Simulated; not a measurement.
# The perfect armchair MoS2 nanoribbon (N = 5, bare edges)

Aim: is the armchair MoS2 nanoribbon (N = 5, bare edges) a metal or a semiconductor?

Main program and level: unnamed code; DFT PBE, plane waves, PAW; relaxation of a wire's period, in the first sound run; inputs show where later runs differ.

### 1. The starting structure

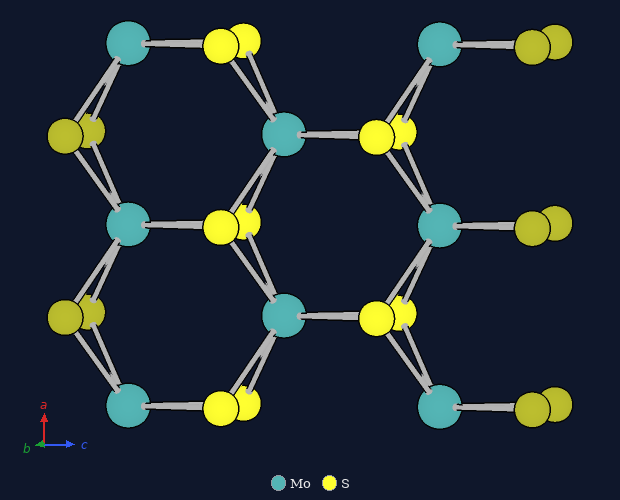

The cell as given, from the side, with the c axis across the page (molybdenum teal, sulfur yellow). Some periodic images of atoms are drawn too.

The cell holds 15 atoms: 5 Mo and 10 S. Cell: a = 13.360 Å, b = 10.120 Å, c = 5.508 Å, α = 90.0°, β = 90.0°, γ = 90.0°. Vacuum lies along a and b. The structure's axis is c.

### 2. Relaxation of atoms and period

Band widths follow the bond lengths, so the wire is relaxed first. The atoms and the third cell vector are free; the box across stays fixed as vacuum. Moments are seeded so that a magnetic state can form if it lies lower. A Fermi-Dirac smearing is set since the result may be a metal. The pressure printed is a third of the stress's trace over the whole box, vacuum included; only the stress along the axis is relaxed.

Input file input.yaml:

```yaml
crystal:
  lattice:
    - [13.36, 0.0, 0.0]
    - [0.0, 10.12, 0.0]
    - [0.0, 0.0, 5.5079215681]
  atoms:
    - { symbol: Mo, position: [0.261976048, 0.5, 0.0], spin: 0.3 }
    - { symbol: Mo, position: [0.5, 0.5, 0.0] }
    - { symbol: Mo, position: [0.738023952, 0.5, 0.0], spin: 0.3 }
    - { symbol: S, position: [0.261976048, 0.654150198, 0.333333333] }
    - { symbol: S, position: [0.261976048, 0.345849802, 0.333333333] }
    - { symbol: S, position: [0.5, 0.654150198, 0.333333333] }
    - { symbol: S, position: [0.5, 0.345849802, 0.333333333] }
    - { symbol: S, position: [0.738023952, 0.654150198, 0.333333333] }
    - { symbol: S, position: [0.738023952, 0.345849802, 0.333333333] }
    - { symbol: Mo, position: [0.380988024, 0.5, 0.5] }
    - { symbol: Mo, position: [0.619011976, 0.5, 0.5] }
    - { symbol: S, position: [0.380988024, 0.654150198, 0.833333333] }
    - { symbol: S, position: [0.380988024, 0.345849802, 0.833333333] }
    - { symbol: S, position: [0.619011976, 0.654150198, 0.833333333] }
    - { symbol: S, position: [0.619011976, 0.345849802, 0.833333333] }
magnetization:
  spin_polarized: true
kpoints:
  mp_grid: { grid: [1, 1, 15] }
scf:
  occupations: { method: fermi_dirac, width: 0.05 }
hamiltonian:
  xc: pbe
relax:
  cell: { fix: [a, b, alpha, beta, gamma] }
  max_steps: 45
  f_tol: 0.03
```

Command:

```bash
$ dft run input.yaml --threads 4 --pin off --max-ram 16384MiB --backend cpu --events-out ev --progress --plain --runs-dir out
```

Numbers of over 12 decimals in the logs are rounded to 6 here.

The log of the run:

```text
Engine: dft, x86_64-unknown-linux-gnu
Pseudopotentials: kind: paw
Pseudopotential: Mo, paw, valence charge 14, recommended cutoff 420 eV (normal), Mo.paw
Pseudopotential: S, paw, valence charge 6, recommended cutoff 420 eV (normal), S.paw
Functional definition: PBE
  parameter kappa = 0.804
  parameter beta = 0.066725
  exchange = pbe_x(kappa = kappa, mu = beta*pi^2/3)
  correlation = pbe_c(beta = beta)
Crystal: 15 atoms, lattice volume = 744.689 Å³
Basis set: ecut = 420 eV, 14535 PW (Γ), exchange–correlation on 180×144×80 points (8 copies of the dense FFT grid, shifted against one another)
Bands: 81, of which v1, the nominal top of the filled ones, is band 65 counted from 1 (64 counted from 0)
Symmetry: 4 space group operations
Space group: Pmm2 (ITA 25), of the structure as read, at distance tolerance 9.1e-5 Å
Magnetic group: BNS 25.57 (UNI 155), of the structure as read, at distance tolerance 9.1e-5 Å
k-points: 8 of 15 (time reversal used)
Non-local potential: Mo, projectors of the file, l = 0: 3, l = 1: 2, l = 2: 2, l = 3: 1
Non-local potential: S, projectors of the file, l = 0: 2, l = 1: 2, l = 2: 2
PAW form: soft (Blöchl's): semilocal exchange-correlation on the pseudo side does not see the compensation charge
PAW one-centre angular grid: Mo, 590 points (default); XC on 64 Gauss nodes
PAW one-centre angular grid: S, 110 points (default); XC on 64 Gauss nodes
Initial density: superposition of atomic densities (neutral atoms: chi_scale 0, normalization atom)
Starting moments: Σ|m| = 0.6 μB on 2 of 15 sites
Initial wavefunctions: pseudopotential atomic-orbital guess
Functional: x = pbe(κ = 0.804, μ = 0.219515), c = pbe(β = 0.066725)
SCF iter   1: F=—  HF=-33813.631519 eV  |F-HF|=—  |Δ(HF+E_count)|=         —  Δρ=2.84e-2 (↑2.84e-2 ↓2.74e-2)  dr2=4.17e1  dr2_m=8.78e-3  M=0.149 μB ∫|m|=0.535 μB  β_m=0.30  ethr=3.10e-3  ⟨swp⟩=8.6  Hψ=5945  notcnv=0
Mixer restart at iter 1: flushing history
preconditioner: auto → LDOS  [metal: Δε(μ)=0.079 eV  Ē_g=7.767 eV  σ=0.050 eV  W_gap=0.37  n_scr=108 (ndim 8)  ℏωp=12.9 eV  f_vac=0.523  D(μ)=2.76/eV (n_scr^D=8)]
spin=Collinear: LDOS preconditioning applied to the charge; magnetization (m = ρ↑ − ρ↓) channel mixes plain (no charge-response kernel on spin).
SCF iter   2: F=—  HF=-33806.428318 eV  |F-HF|=—  |Δ(HF+E_count)|=    7.20e0  Δρ=1.14e-2 (↑1.14e-2 ↓1.08e-2)  dr2=6.69e0  dr2_m=5.86e-3  M=0.042 μB ∫|m|=0.552 μB  β_m=0.34  ethr=3.10e-3  ⟨swp⟩=3.0  Hψ=2910  notcnv=0  defer=52
preconditioner: auto → Resta (q_TF=auto, 2.040 Å⁻¹)  ε∞=4.4  [insulator: Δε(μ)=0.248 eV  Ē_g=7.008 eV  σ=0.050 eV  W_gap=0.84  n_scr=108 (ndim 8)  ℏωp=12.9 eV  f_vac=0.531  D(μ)=1.01/eV (n_scr^D=2)  ε∞_Penn≈4.4  vacuum switching on, ρ_ref=3.6e-3 e/Å³]
spin=Collinear: Resta preconditioning applied to the charge; magnetization (m = ρ↑ − ρ↓) channel mixes plain (no charge-response kernel on spin).
SCF iter   3: F=—  HF=-33805.663447 eV  |F-HF|=—  |Δ(HF+E_count)|=   7.65e-1  Δρ=6.93e-3 (↑6.89e-3 ↓6.93e-3)  dr2=1.40e0  dr2_m=2.14e-3  M=0.079 μB ∫|m|=0.517 μB  β_m=0.39  ethr=3.10e-3  ⟨swp⟩=3.1  Hψ=2208  notcnv=0  defer=42
SCF iter   4: F=—  HF=-33805.463501 eV  |F-HF|=—  |Δ(HF+E_count)|=   2.00e-1  Δρ=3.91e-3 (↑3.82e-3 ↓3.91e-3)  dr2=4.46e-1  dr2_m=1.07e-3  M=0.068 μB ∫|m|=0.479 μB  β_m=0.51  ethr=1.08e-3  ⟨swp⟩=2.9  Hψ=1837  notcnv=0  defer=42
SCF iter   5: F=—  HF=-33805.478576 eV  |F-HF|=—  |Δ(HF+E_count)|=   1.51e-2  Δρ=2.65e-3 (↑2.65e-3 ↓2.59e-3)  dr2=4.78e-1  dr2_m=5.63e-4  M=0.041 μB ∫|m|=0.418 μB  β_m=0.42  ethr=3.43e-4  ⟨swp⟩=3.1  Hψ=2190  notcnv=0  defer=42
SCF iter   6: F=—  HF=-33805.437110 eV  |F-HF|=—  |Δ(HF+E_count)|=   4.15e-2  Δρ=7.22e-4 (↑7.20e-4 ↓7.22e-4)  dr2=1.86e-2  dr2_m=3.65e-4  M=0.048 μB ∫|m|=0.387 μB  β_m=0.53  ethr=3.43e-4  ⟨swp⟩=2.9  Hψ=1844  notcnv=0  defer=48
SCF iter   7: F=—  HF=-33805.441390 eV  |F-HF|=—  |Δ(HF+E_count)|=         —  Δρ=5.61e-4 (↑5.61e-4 ↓5.54e-4)  dr2=5.42e-3  dr2_m=1.45e-3  M=0.021 μB ∫|m|=0.247 μB  β_m=0.53  ethr=1.43e-5  ⟨swp⟩=2.0  Hψ=2164  notcnv=0  defer=48
SCF iter   8: F=—  HF=-33805.442023 eV  |F-HF|=—  |Δ(HF+E_count)|=   6.33e-4  Δρ=3.59e-4 (↑3.59e-4 ↓3.42e-4)  dr2=1.23e-3  dr2_m=7.00e-4  M=0.016 μB ∫|m|=0.194 μB  β_m=0.77  ethr=4.17e-6  ⟨swp⟩=1.9  Hψ=1791  notcnv=0  defer=48
SCF iter   9: F=—  HF=-33805.442592 eV  |F-HF|=—  |Δ(HF+E_count)|=   5.69e-4  Δρ=1.60e-4 (↑1.60e-4 ↓1.34e-4)  dr2=4.19e-4  dr2_m=1.14e-4  M=0.007 μB ∫|m|=0.092 μB  β_m=0.83  ethr=9.47e-7  ⟨swp⟩=2.5  Hψ=2616  notcnv=0  defer=48
SCF iter  10: F=—  HF=-33805.442652 eV  |F-HF|=—  |Δ(HF+E_count)|=   6.05e-5  Δρ=8.23e-5 (↑6.43e-5 ↓8.23e-5)  dr2=2.88e-5  dr2_m=3.39e-5  M=0.004 μB ∫|m|=0.052 μB  β_m=0.91  ethr=3.23e-7  ⟨swp⟩=2.0  Hψ=2024  notcnv=0  defer=48
SCF iter  11: F=—  HF=-33805.442714 eV  |F-HF|=—  |Δ(HF+E_count)|=   6.13e-5  Δρ=3.36e-5 (↑3.36e-5 ↓3.02e-5)  dr2=2.97e-5  dr2_m=4.43e-6  M=0.002 μB ∫|m|=0.019 μB  β_m=0.95  ethr=2.22e-8  ⟨swp⟩=2.5  Hψ=2419  notcnv=0  defer=48
SCF iter  12: F=—  HF=-33805.442719 eV  |F-HF|=—  |Δ(HF+E_count)|=   5.74e-6  Δρ=2.36e-5 (↑2.36e-5 ↓2.12e-5)  dr2=3.73e-5  dr2_m=6.42e-7  M=0.001 μB ∫|m|=0.007 μB  β_m=0.74  ethr=2.22e-8  ⟨swp⟩=2.0  Hψ=2312  notcnv=0  defer=48
SCF iter  13: F=—  HF=-33805.442719 eV  |F-HF|=—  |Δ(HF+E_count)|=   6.15e-7  Δρ=1.40e-5 (↑1.28e-5 ↓1.40e-5)  dr2=1.17e-5  dr2_m=4.22e-7  M=0.000 μB ∫|m|=0.005 μB  β_m=0.64  ethr=2.22e-8  ⟨swp⟩=2.0  Hψ=1850  notcnv=0  defer=48
SCF iter  14: F=—  HF=-33805.442719 eV  |F-HF|=—  |Δ(HF+E_count)|=   1.09e-7  Δρ=6.37e-6 (↑4.69e-6 ↓6.37e-6)  dr2=6.15e-7  dr2_m=1.44e-7  M=0.000 μB ∫|m|=0.003 μB  β_m=0.79  ethr=8.99e-9  ⟨swp⟩=2.1  Hψ=1761  notcnv=0  defer=48
SCF iter  15: F=—  HF=-33805.442719 eV  |F-HF|=—  |Δ(HF+E_count)|=   4.11e-7  Δρ=3.04e-6 (↑2.58e-6 ↓3.04e-6)  dr2=1.65e-7  dr2_m=3.85e-8  M=0.000 μB ∫|m|=0.001 μB  β_m=0.88  ethr=4.73e-10  ⟨swp⟩=2.0  Hψ=2374  notcnv=0  defer=48
SCF iter  16: F=—  HF=-33805.442719 eV  |F-HF|=—  |Δ(HF+E_count)|=   8.50e-8  Δρ=2.55e-6 (↑2.43e-6 ↓2.55e-6)  dr2=3.46e-7  dr2_m=1.28e-8  M=0.000 μB ∫|m|=0.001 μB  β_m=0.71  ethr=1.27e-10  ⟨swp⟩=2.0  Hψ=2284  notcnv=0  defer=48
SCF iter  17: F=—  HF=-33805.442719 eV  |F-HF|=—  |Δ(HF+E_count)|=   7.76e-9  Δρ=1.25e-6 (↑1.25e-6 ↓1.21e-6)  dr2=5.72e-8  dr2_m=5.29e-9  M=0.000 μB ∫|m|=0.001 μB  β_m=0.86  ethr=1.27e-10  ⟨swp⟩=2.0  Hψ=1545  notcnv=0  defer=48
SCF iter  18: F=—  HF=-33805.442719 eV  |F-HF|=—  |Δ(HF+E_count)|=   6.35e-9  Δρ=5.69e-7 (↑3.78e-7 ↓5.69e-7)  dr2=7.82e-9  dr2_m=9.07e-10  M=0.000 μB ∫|m|=0.000 μB  β_m=0.78  ethr=4.40e-11  ⟨swp⟩=2.0  Hψ=2248  notcnv=0  defer=48
[...]
iter 1 solved again at ethr=1.93e-7 eV; its pass at ethr=3.10e-3 eV (dr2=2.51e-4 eV) is discarded
SCF iter   1: F=—  HF=-33806.221617 eV  |F-HF|=—  |Δ(HF+E_count)|=         —  Δρ=5.37e-6 (↑5.37e-6 ↓5.37e-6)  dr2=1.30e-7  dr2_m=2.99e-11  M=0.000 μB ∫|m|=0.000 μB  β_m=0.65  ethr=1.93e-7  ⟨swp⟩=4.1  Hψ=10170  notcnv=0
eigensolver tolerance schedule: the retry pair's looser diagonalisation over-reported the residual by 1924.91 of it (diagonalisation noise at 0.14 of the residual, at the tolerance the schedule requests for it); recorded, not acted on — ethr = c·dr2/N_el stays at c = 1.0e-1
preconditioner: auto → Resta (q_TF=auto, 2.044 Å⁻¹)  ε∞=4.5  [insulator: Δε(μ)=0.525 eV  Ē_g=6.940 eV  σ=0.050 eV  W_gap=0.99  n_scr=108 (ndim 8)  ℏωp=13.0 eV  f_vac=0.546  D(μ)=0.38/eV (n_scr^D=0)  ε∞_Penn≈4.5  vacuum switching on, ρ_ref=3.5e-3 e/Å³]
spin=Collinear: Resta preconditioning applied to the charge; magnetization (m = ρ↑ − ρ↓) channel mixes plain (no charge-response kernel on spin).
SCF iter   2: F=—  HF=-33806.221630 eV  |F-HF|=—  |Δ(HF+E_count)|=   1.32e-5  Δρ=1.88e-6 (↑1.88e-6 ↓1.87e-6)  dr2=2.08e-8  dr2_m=1.48e-11  M=0.000 μB ∫|m|=0.000 μB  β_m=0.58  ethr=1.00e-10  ⟨swp⟩=3.8  Hψ=3064  notcnv=0
SCF iter   3: F=—  HF=-33806.221630 eV  |F-HF|=—  |Δ(HF+E_count)|=   1.71e-8  Δρ=6.89e-7 (↑6.89e-7 ↓6.89e-7)  dr2=1.06e-8  dr2_m=6.78e-12  M=0.000 μB ∫|m|=0.000 μB  β_m=0.61  ethr=1.60e-11  ⟨swp⟩=2.0  Hψ=1900  notcnv=0
SCF iter   4: F=—  HF=-33806.221630 eV  |F-HF|=—  |Δ(HF+E_count)|=   2.11e-9  Δρ=3.76e-7 (↑3.76e-7 ↓3.63e-7)  dr2=1.01e-8  dr2_m=3.30e-12  M=0.000 μB ∫|m|=0.000 μB  β_m=0.52  ethr=8.14e-12  ⟨swp⟩=2.0  Hψ=1842  notcnv=0
SCF iter   5: F=—  HF=-33806.221630 eV  |F-HF|=—  |Δ(HF+E_count)|=  6.18e-10  Δρ=1.30e-7 (↑1.30e-7 ↓1.17e-7)  dr2=8.87e-10  dr2_m=1.89e-12  M=0.000 μB ∫|m|=0.000 μB  β_m=0.63  ethr=7.79e-12  ⟨swp⟩=1.0  Hψ=1296  notcnv=0
SCF iter   6: F=—  HF=-33806.221630 eV  |F-HF|=—  |Δ(HF+E_count)|=  1.46e-11  Δρ=9.26e-8 (↑8.56e-8 ↓9.26e-8)  dr2=5.36e-10  dr2_m=9.54e-13  M=0.000 μB ∫|m|=0.000 μB  β_m=0.50  ethr=1.00e-12  ⟨swp⟩=2.0  Hψ=1790  notcnv=0
SCF iter   7: F=—  HF=-33806.221630 eV  |F-HF|=—  |Δ(HF+E_count)|=  5.09e-11  Δρ=2.40e-8 (↑1.66e-8 ↓2.40e-8)  dr2=1.29e-11  dr2_m=5.69e-13  M=0.000 μB ∫|m|=0.000 μB  β_m=0.64  ethr=1.00e-12  ⟨swp⟩=1.0  Hψ=1296  notcnv=0
SCF iter   8: F=-33806.221630 eV  HF=-33806.221630 eV  |F-HF|=1.16e-10  |Δ(HF+E_count)|=  1.46e-11  Δρ=3.94e-8 (↑3.12e-8 ↓3.94e-8)  dr2=1.15e-10  dr2_m=1.49e-13  M=0.000 μB ∫|m|=0.000 μB  ethr=1.00e-12  ⟨swp⟩=2.8  Hψ=3652  notcnv=0
the starting moments were not kept: the SCF closed with an absolute magnetisation of 3.2e-6 μB, where they sum to 0.6 μB in size (2 sites). That is at most 0.1 of that sum. Measured as dr2_m measures the in/out step, that magnetisation stands 4.3e-13 eV from none, at or under the dr2_threshold of 1.5e-10 eV: it is no larger than a step whose dr2_m would equal this threshold.
SCF 7 converged in 8 iterations: F = -33806.221630 eV  dr2 = 1.15e-10
relax step   7: F+E_penalty+E_count = -33806.22162982 eV  Δ(F+E_penalty+E_count) = +3.082e-4 eV  max|allowed force component| = 1.062e-2 eV/Å  Δτ_max = 0.0000 Å  P = +0.017 GPa  Ω = 735.999 Å³  fix = [a, b, alpha, beta, gamma]  reactions: a +0.007, b +0.038 GPa  stress off target by 6.26e-3 GPa on what of the cell is left free  SCF on the basis re-selected at this cell (its energy is not comparable with the rows above)  (8 SCF iters)
basis re-selected at this cell: Δ(F+E_penalty+E_count) = +3.082e-4 eV, ΔP = +0.000 GPa vs the last step (what re-selecting the basis moved, of the pressure what is left beyond the Pulay correction that the steps carried, after the strain that the cell walked since its last selection, with what the two solves' SCF thresholds leave and, on support functions, any second-order correction that the steps lacked; it is no m [...]
SCF converged after 8 iterations
Magnetization: 0.0000 μB (65.0000 up, 65.0000 down)
Absolute magnetization: 0.0000 μB (∫|ρ↑−ρ↓|, with the PAW one-centre terms)
Spin contamination: 0.0000 ħ² per cell (⟨S²⟩ above its minimum at these occupations)
Per-site moments (μB) at R_I (Å): [(4.544800322160371e-7, 0.943645), (-1.502730704504768e-7, 0.994720), (4.5448003218307107e-7, 0.943645), (-9.140749206978318e-8, 0.943645), (-9.140749204195806e-8, 0.943645), (2.601388822785797e-8, 0.994720), (2.6013888295823293e-8, 0.994720), (-9.140749207870289e-8, 0.943645), (-9.140749205486863e-8, 0.943645), (-2.4022321452307633e-7, 0.977136), (-2.402232144876631e-7, 0.977136), (-1.8691519853873215e-9, 0.977136), (-1.8691519516671413e-9, 0.977136), (-1.8691519685688748e-9, 0.977136), (-1.8691519258359836e-9, 0.977136)]
Free energy (F): -33806.221630 eV
Harris-Foulkes:  -33806.221630 eV  (|F-HF|=1.16e-10)
Internal energy: -33806.215118 eV  (E = F + TS)
E sigma→0 (E₀):  -33806.218374 eV
Entropy (-TS):   -0.006512 eV (-0.434 meV/atom)
Fermi energy:    0.586687 eV
--- Per-component energies (eV) ---
  E_band       = -2065.775675
  E_kinetic    = 3268.375419
  E_local      = -34039.780627  (includes V_loc(G=0)·N_el)
  E_nonlocal   = 999.323315
  E_hartree    = 15242.731730
  E_xc         = -1882.890564
  E_vxc        = -2011.379222  (∫ρ·V_xc dr)
  E_paw        = -22008.440255  (= ΣΔE_a)
  E_vpaw       = -767.777952  (= ΣTr[D̂ρ^β])
  E_aug_tail   = 0.000216  (compensation charges beyond the density's cutoff)
  E_ewald      = 4614.465647
  E_smearing   = -0.006512  (= −TS)
  E_closure    = 0.000000  (closes the sum)
  Σ components = -33806.221630   (vs F -33806.221630, Δ=0.00e0)
--- Forces (eV/Å), atoms counted from 1 ---
  atom   1  Mo    -0.01061830    -0.00000000     0.00157132
  atom   2  Mo     0.00000000     0.00000000    -0.00787265
  atom   3  Mo     0.01061830    -0.00000000     0.00157132
  atom   4  S      0.00224014    -0.00280780    -0.00229407
  atom   5  S      0.00224014     0.00280780    -0.00229407
  atom   6  S      0.00000000     0.00050337    -0.00126876
  atom   7  S      0.00000000    -0.00050337    -0.00126876
  atom   8  S     -0.00224014    -0.00280780    -0.00229407
  atom   9  S     -0.00224014     0.00280780    -0.00229407
  atom  10  Mo     0.00105412    -0.00000000     0.00076406
  atom  11  Mo    -0.00105412    -0.00000000     0.00076406
  atom  12  S      0.00534624    -0.00079155     0.00372711
  atom  13  S      0.00534624     0.00079155     0.00372711
  atom  14  S     -0.00534624    -0.00079155     0.00372711
  atom  15  S     -0.00534624     0.00079155     0.00372711
  max |Σ_I F_I| component: 7.25e-6 eV/Å
--- Stress (GPa, compression-positive) ---
        0.007237      -0.000000      -0.000000
       -0.000000       0.037921       0.000000
       -0.000000       0.000000       0.006264
  P = ⅓ Tr σ = 0.0171 GPa (0.171 kbar)
--- Relaxed structure (6 steps of the walk, 6 accepted, 1 SCFs on fresh bases) ---
  F+E_penalty+E_count = -33806.22162982 eV   max|allowed force component| = 1.062e-2 eV/Å   (the final SCF, on the basis selected at the relaxed cell)
  cell:  # Å, volume = 735.9993 Å³
    - [13.36, 0, 0]
    - [0, 10.12, 0]
    - [0, 0, 5.443653]
  atoms:
    - { symbol: Mo, position: [0.275268, 0.5, 0.021891] }
    - { symbol: Mo, position: [0.5, 0.5, -0.011638] }
    - { symbol: Mo, position: [0.724732, 0.5, 0.021891] }
    - { symbol: S, position: [0.255151, 0.653949, 0.325622] }
    - { symbol: S, position: [0.255151, 0.346051, 0.325622] }
    - { symbol: S, position: [0.5, 0.648260, 0.335155] }
    - { symbol: S, position: [0.5, 0.351740, 0.335155] }
    - { symbol: S, position: [0.744849, 0.653949, 0.325622] }
    - { symbol: S, position: [0.744849, 0.346051, 0.325622] }
    - { symbol: Mo, position: [0.374103, 0.5, 0.508371] }
    - { symbol: Mo, position: [0.625897, 0.5, 0.508371] }
    - { symbol: S, position: [0.381337, 0.658601, 0.827913] }
    - { symbol: S, position: [0.381337, 0.341399, 0.827913] }
    - { symbol: S, position: [0.618663, 0.658601, 0.827913] }
    - { symbol: S, position: [0.618663, 0.341399, 0.827913] }
```

Wall time 2.5 min (4 threads of AMD EPYC 9R14 (Zen 4), shared host); peak memory 1.9 GiB; 9.5 min of CPU time.

Step by step:

| step | energy less that of the first step (eV) | largest force component (eV/Å) | pressure (GPa) | volume (Å³) |
| --- | --- | --- | --- | --- |
| 1 | 0.0000 | 1.9514 | -1.40 | 744.69 |
| 2 | -0.6948 | 0.8520 | 0.27 | 734.29 |
| 3 | -0.7618 | 0.2442 | 0.05 | 734.06 |
| 4 | -0.7757 | 0.1399 | 0.05 | 733.80 |
| 5 | -0.7771 | 0.0692 | -0.07 | 737.81 |
| 6 | -0.7792 | 0.0106 | 0.02 | 736.00 |
| 7* | -0.7789 | 0.0106 | 0.02 | 736.00 |

Relaxation steps marked * repeat the geometry before them on a plane-wave basis chosen anew for their cell, so energy and pressure can jump there.

The run keeps the 4 symmetry operations that it works with, so distortions that break them were not tested.

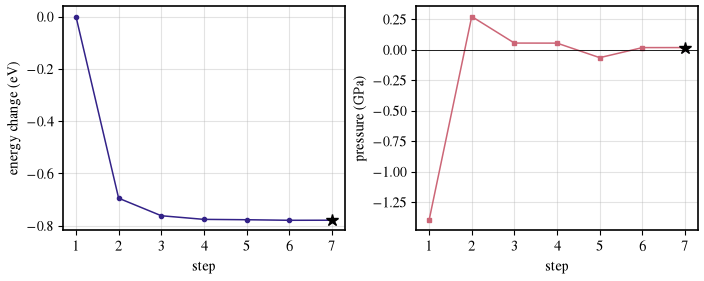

Energy and pressure along the relaxation. Stars mark steps on a basis chosen anew.

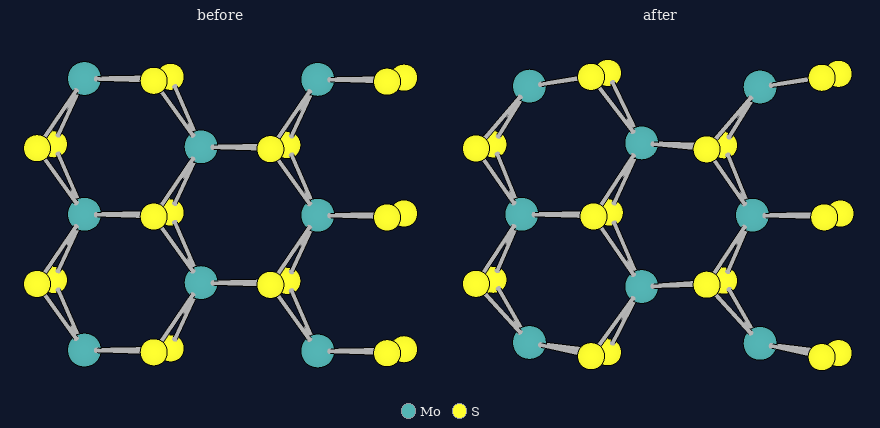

The structure before and after the relaxation, drawn at the same scale.

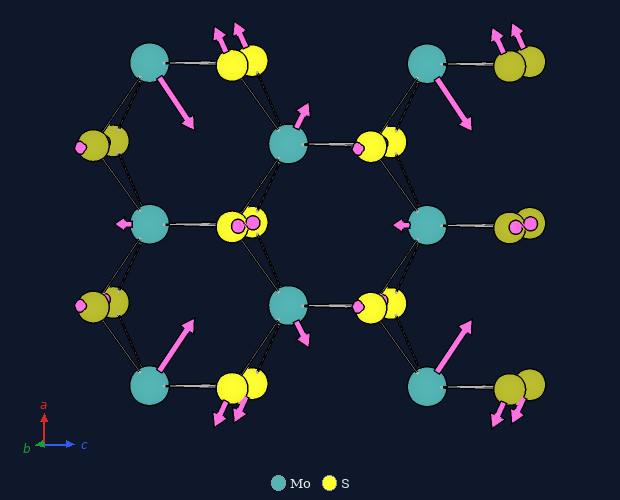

Displacements in the relaxation, exaggerated, measured against the changing cell; the longest in the cell stands for 0.21 Å. Some periodic images of atoms are drawn too.

| cell as run | before | after | change |
| --- | --- | --- | --- |
| c (Å) | 5.508 | 5.444 | -1.2 % |

The atoms that moved most (Å, along periodic axes as changes of fractional coordinates times the final cell, across vacuum about the mean position):

| atom | dx | dy | dz | length |
| --- | --- | --- | --- | --- |
| Mo1 | 0.178 | 0.000 | 0.119 | 0.214 |
| Mo3 | -0.178 | 0.000 | 0.119 | 0.214 |
| Mo10 | -0.092 | 0.000 | 0.046 | 0.103 |
| Mo11 | 0.092 | 0.000 | 0.046 | 0.103 |
| S4 | -0.091 | -0.002 | -0.042 | 0.100 |
| S5 | -0.091 | 0.002 | -0.042 | 0.100 |
| S8 | 0.091 | -0.002 | -0.042 | 0.100 |
| S9 | 0.091 | 0.002 | -0.042 | 0.100 |

This step gave:

* energy at zero smearing: -33806.2184 eV
* cell length along the wire: 5.444 Å

The cell's length comes to 5.444 Å with no moment.

[end of part 1 of 3]

[Logs are printed without paths, hosts, clocks, repeated set-up lines and the standing remarks that a program may print on its own settings, such as how far it seeks lower states.]

[Hosts, paths, dates, database ids (printed as entryN), source tags and the programs' standing remarks are cut or masked in the printed files.]
